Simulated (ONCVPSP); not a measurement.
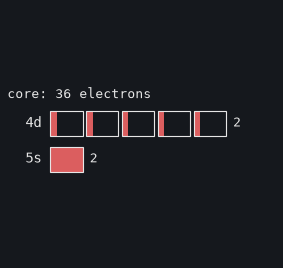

**Figure 1.** The valence shells of the reference configuration: a box for each of the 2l + 1 orbitals, shaded by the share of the shell that is filled, with the electron count at the right. The shells are those of the unaltered input.

## Run report: Zr, pseudopotential generation

Zirconium (Zr, Z = 40), core [Kr], reference valence 4d2 5s2, valence charge 4. (This line and the method describe the unaltered input from which the odd one was made.) Level asked for: ONCV potential, PBEsol, scalar-relativistic, made with ONCVPSP 4.0.1.

**Input file**
```
# ATOM AND REFERENCE CONFIGURATION
# atsym  z   nc   nv     iexc    psfile
  Zr 40.00    8    2  -116133      upf
#
#   n    l    f
    1    0    2.00
    2    0    2.00
    2    1    6.00
    3    0    2.00
    3    1    6.00
    3    2   10.00
    4    0    2.00
    4    1    6.00
    4    2    2.00
    5    0    2.00
#
# PSEUDOPOTENTIAL AND OPTIMIZATION
# lmax
    2
#
#   l,   rc,      ep,       ncon, nbas, qcut
    0    3.10    0.00    5    9    1.90
    1    3.15    0.12    3    3    3.00
    2    2.60    0.00    4    9    7.00
#
# LOCAL POTENTIAL
# lloc, lpopt,  rc(5),   dvloc0
    4    4    2.20    4.00
#
# VANDERBILT-KLEINMAN-BYLANDER PROJECTORs
# l, nproj, debl
    0    1    3.80
    1    1    1.50
    2    3    0.60
#
# MODEL CORE CHARGE
# icmod, fcfact, rcfact
    2    0.40    1.05
#
# LOG DERIVATIVE ANALYSIS
# epsh1, epsh2, depsh
   -2.00    5.00    0.02
#
# OUTPUT GRID
# rlmax, drl
    6.00    0.01
#
# TEST CONFIGURATIONS
# ncnf
    4
# nvcnf
#   n    l    f
    2
    4    2    2.00
    5    0    1.00
#
    2
    4    2    2.00
    5    0    0.00
#
    2
    4    2    1.00
    5    0    0.00
#
    2
    4    2    2.00
    5    0    1.50
#
```

Launched with:
```bash
oncvpsp.x < Zr.dat > Zr.out
```

**Log (extracts)**
```
ONCVPSP  (Optimized Norm-Conservinng Vanderbilt PSeudopotential)
scalar-relativistic version 4.0.1

ONCVPSP  (Optimized Norm-Conservinng Vanderbilt PSeudopotential)
scalar-relativistic version 4.0.1 03/01/2019

While it is not required under the terms of the GNU GPL, it is
suggested that you cite D. R. Hamann, Phys. Rev. B 88, 085117 (2013)
in any publication utilizing these pseudopotentials.

test_data: must have ncon+2 <= nbas <= ncon+5, l=   1
ERROR: test_data found   1 ERROR; stopping
```

**Outcome**

```
quantity                      value
 outcome     refused by the program
hardware  1 CPU thread, shared host
```

**What went wrong**

The input is odd on purpose: nbas of l = 1 set to 3. The generator stopped with the message “test_data: must have ncon+2 <= nbas <= ncon+5, l= 1”.

Run time: the ONCVPSP run behind this lasted 0.01 s of wall time on one thread (processor not recorded).
